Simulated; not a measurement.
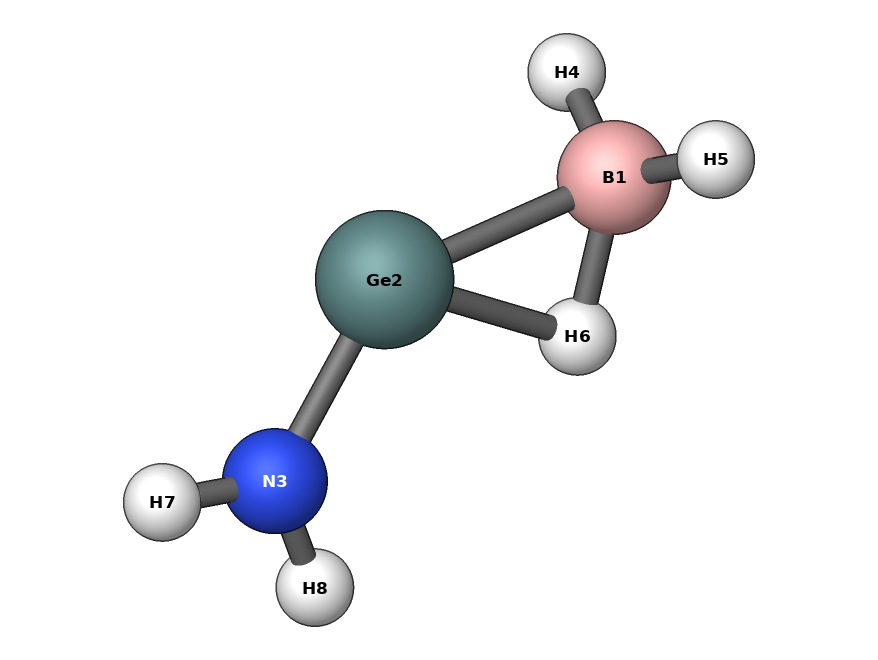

The questions are on Mulliken charges. The species has charge +1 and is a spin singlet. The computed structure is the end point of a PBE0-D4/def2-TZVP optimisation. No frequency run is at hand to confirm it as a minimum. Level of theory: RKS PBE0-D4/def2-TZVP.

Q: Which atom carries the highest charge (most positive or least negative)?

A: Ge2 (0.70 e).

Q: And the lowest?

A: N3 (−0.54 e).

List the Mulliken charges.

| atom | value (e) |
| --- | --- |
| B1 | −0.14 |
| Ge2 | 0.70 |
| N3 | −0.54 |
| H4 | 0.12 |
| H5 | 0.12 |
| H6 | 0.11 |
| H7 | 0.32 |
| H8 | 0.32 |

Mulliken values depend strongly on the basis set and can even reverse the polarity of a bond.

Timing: the PBE0-D4/def2-TZVP run behind this (8 atoms in its input) needed 64 s of wall time on 2 threads of Arm Neoverse N1. The host was shared with other jobs. The program was a development build.
